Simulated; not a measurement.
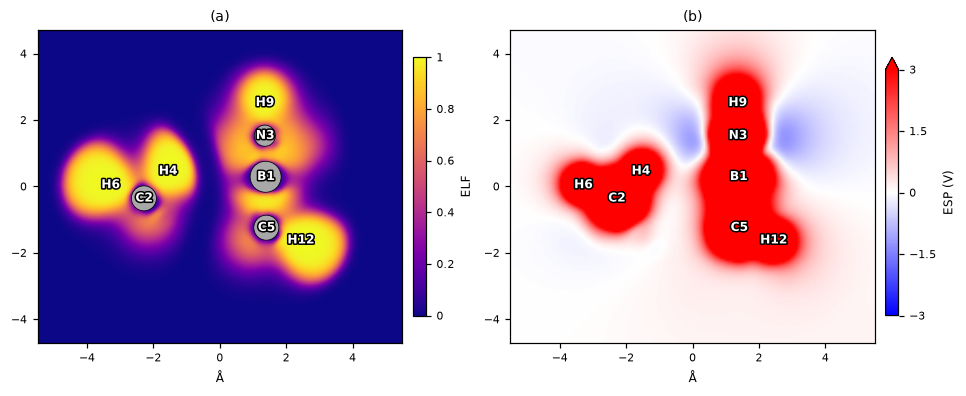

Figure 1: CH4BN···CH4. (a) electron localisation function; (b) electrostatic potential on the plane of atoms H4, C2 and H6. Grey discs cover the atomic cores in the ELF map.

The product side of a reaction path; geometry: PBE0-D4/def2-TZVP.

Theory: RKS PBE0-D4/def2-TZVPP.

| atom | x (Å) | y (Å) | z (Å) |
| --- | --- | --- | --- |
| B | -0.6337 | -1.0445 | -1.0860 |
| C | 1.4434 | 1.0655 | 1.1704 |
| N | 0.2714 | -1.6784 | -1.6439 |
| H | 1.5322 | 0.2922 | 0.4077 |
| C | -1.7494 | -0.2551 | -0.3903 |
| H | 2.4355 | 1.3495 | 1.5203 |
| H | 0.9463 | 1.9391 | 0.7486 |
| H | 0.8605 | 0.6856 | 2.0094 |
| H | 0.9868 | -2.1919 | -2.0971 |
| H | -1.6359 | 0.8161 | -0.5697 |
| H | -1.7253 | -0.4195 | 0.6890 |
| H | -2.7318 | -0.5587 | -0.7581 |

Read the bonding off the picture.

- Atoms in the plane: B, C, N and H.
- B1···H4 (2.95 Å): the ELF dips to about 0 between them: a non-bonded, intermolecular contact.
- B–N (1.24 Å): the ELF peaks at about 0.80 between the atoms, as expected for a polar covalent bond.
- C–B (1.53 Å): the ELF peaks at about 0.95 between the atoms: a covalent bond.
- N–H (0.99 Å): the ELF climbs to about 1 towards the hydrogen, as it does in any bond to H: a covalent bond by its length.
- C–H (1.09 Å): the ELF climbs to about 1 towards the hydrogen; an ordinary covalent bond to hydrogen.
- Outside the dense part of the complex the potential is most negative (−1.2 V) near N3.

The PBE0-D4/def2-TZVPP run behind this (12 atoms in its input) needed 1.8 s of wall time on 4 threads of Arm Neoverse V1. Command: `dft run in.yaml --threads 4 --pin off --events-out ev --progress --plain --max-ram 9574MiB`. The host was shared, so the time is rough. The program was a development build.
